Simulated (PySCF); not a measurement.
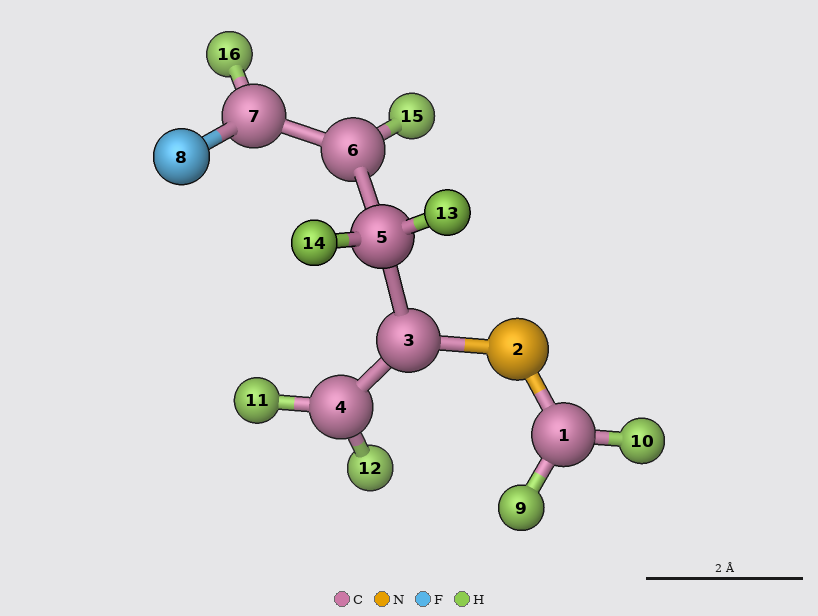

The view is orthographic, and the bar gives the scale. Geometry: a frame of a GFN2-xTB molecular-dynamics simulation, not a minimum.

Give an XYZ file in the frame of the picture: x to the right, y up, z towards the viewer, origin at the mean of the atomic positions.

```xyz
16
C6H8FN
C    2.26  -1.86  -0.02
N    1.67  -0.77  -0.06
C    0.27  -0.65   0.17
C   -0.59  -1.51  -0.33
C   -0.06   0.68   0.81
C   -0.44   1.79  -0.22
C   -1.71   2.23  -0.30
F   -2.64   1.70   0.53
H    1.72  -2.80   0.03
H    3.27  -1.94  -0.28
H   -1.67  -1.42  -0.38
H   -0.22  -2.29  -0.98
H    0.77   0.99   1.43
H   -0.94   0.60   1.46
H    0.32   2.23  -0.87
H   -2.02   3.02  -0.99
```

Timing: the PBE0/pcSseg-1 NMR shielding run behind this (16 atoms in its input) took 60 s of wall time on one thread (processor not recorded).
